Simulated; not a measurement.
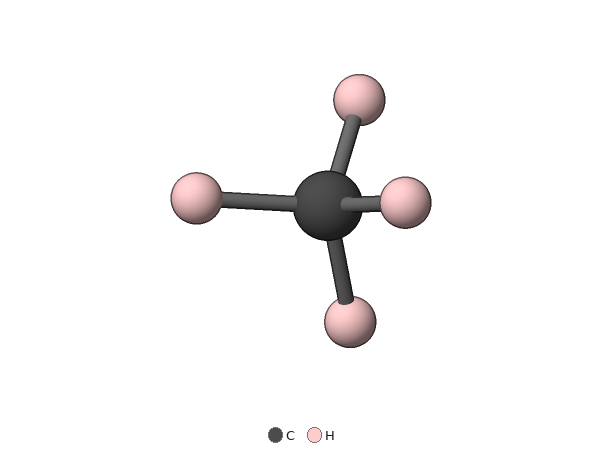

Harmonic vibrations computed with RKS PBE0-D4/def2-TZVP at a stationary point of the same level.

Q: How many imaginary frequencies does it have?

A: A minimum: no imaginary frequency, and the lowest mode lies at 1326 cm⁻¹.

Q: List the wavenumbers.

A: 9 modes: 1326, 1326, 1326, 1551, 1551, 3047, 3168, 3168, 3168 cm⁻¹.

Run time: the PBE0-D4/def2-TZVP vibrational analysis behind this (5 atoms in its input) needed 3.2 s on 4 threads of Intel Xeon at 2.5 GHz. The host was shared with other jobs. The program was a development build.
